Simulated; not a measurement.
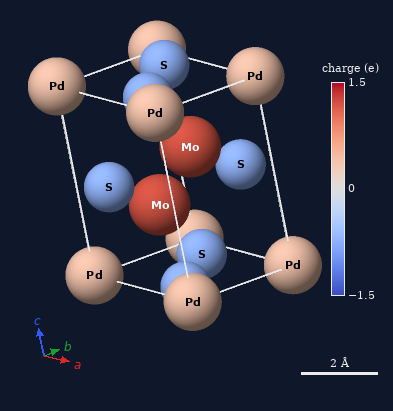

Crystal structure, spheres-only style, seen slightly off an axis. The parallelepiped is the simulation cell. The atoms of this Mo2PdS4 cell are coloured by their Bader charge.

All computed values are from DFT, PAW plane waves, PBE. Settings: a kinetic-energy cutoff of 420 eV, 9×5×5 k-mesh, Fermi-Dirac smearing of 0.1 eV, no spin polarisation.

Give the charges by element.

Most positive: Mo; most negative: S. Charges: about Mo +1.2 e; Pd +0.4 e; S -0.7 e.

The model is a generated cell, made by putting these elements into a known structure type (the compound may or may not exist in this form); its atoms and cell weren't optimised. It was the input of a calculation with the program.

At this level of theory the cell isn't at rest (force components up to 0.8 eV/Å), so its distances can differ from those at equilibrium, the more so the softer the solid.

Timing: the run behind this (7 atoms in its input) took 68 s of wall time on one thread (processor not recorded). The program was a development build.
